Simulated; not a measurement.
# PdTe₂ and PtTe₂ side by side

PdTe₂ and PtTe₂ in single layers of one structure, both computed with PBE. They differ in one element alone, Pd and Pt, which stand in one column of the periodic table. Each panel has its zero at its own valence-band top.

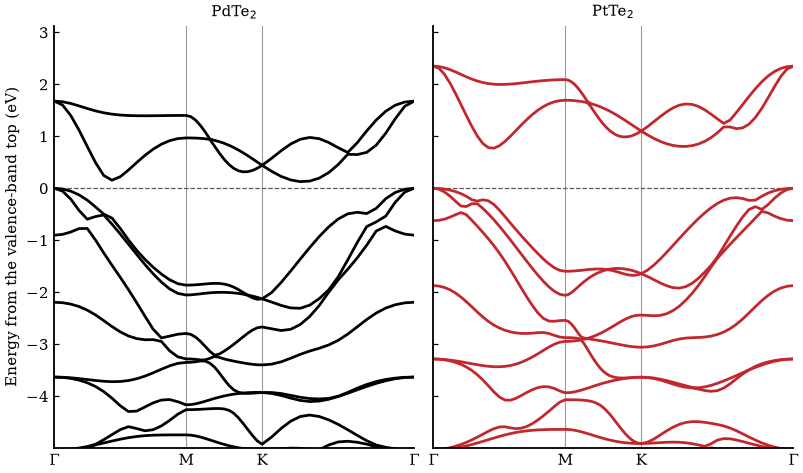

| compound | a (Å) | gap on the path (eV) | kind | valence top | conduction bottom |
| --- | --- | --- | --- | --- | --- |
| PdTe₂ | 3.96 | 0.13 | indirect | Γ | between K and Γ (about 25 % of the way from K) |
| PtTe₂ | 4.02 | 0.77 | indirect | Γ | between Γ and M (about 46 % of the way from Γ) |

From PdTe₂ to PtTe₂ the gap rises, from 0.13 to 0.77 eV. Both gaps are indirect on this path. Spin–orbit coupling is left out, which matters most for the heaviest of them.

Wall times of the underlying runs (SCF, bands and DOS, 3 atoms, k-mesh 12×12×1, cutoff 420 eV), on shared hosts:

| level | formula | hardware | wall time |
| --- | --- | --- | --- |
| PBE-D3(BJ) | Te2Pd | 2 threads of Intel Xeon Platinum 8375C at 2.90GHz (Ice Lake) | 28 s |
| PBE | Te2Pt | 2 threads of Arm Neoverse N1 | 77 s |
